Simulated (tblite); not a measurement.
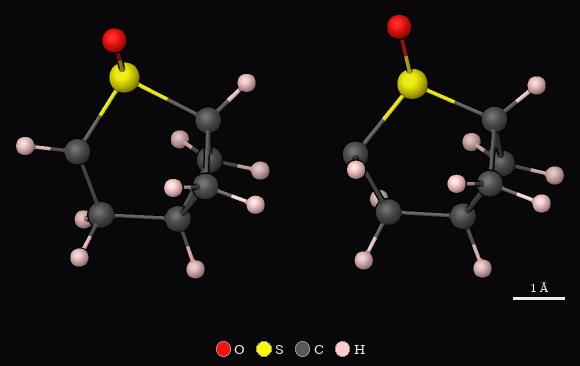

Two geometries of C₆H₉OS (multiplicity 2), drawn at one scale. One is the start of a relaxation, the other its converged end. The picture is a ball-and-stick view, seen at a tilt.

These are results of GFN2-xTB geometry optimisation, gas phase in tblite 0.8.0, not measurements. 

Which of the two is the end point?

Answer. The left one is the relaxed one. An H atom moves most after the best rigid fit: 1.28 Å. Largest moves by element: H 1.28 Å, O 0.50 Å, C 0.25 Å, S 0.18 Å. Near-neighbour distances that change, for instance: C–S 1.780 → 1.867 Å, C–S 1.814 → 1.745 Å, C–C 1.529 → 1.479 Å, C–H 1.121 → 1.076 Å. Among the angles between lasting bonds that change: S–C–C 104.0° → 121.7°, C–C–H 106.3° → 120.2°, C–S–C 104.8° → 95.3°. Over 56 geometry steps the energy falls by 34.1 kcal/mol.

Time and hardware: the GFN2-xTB geometry optimisation behind this (17 atoms in its input) took 0.33 s of wall time on one thread of Arm Neoverse V2, with a peak memory of 0.18 GiB. The host was shared with other jobs.
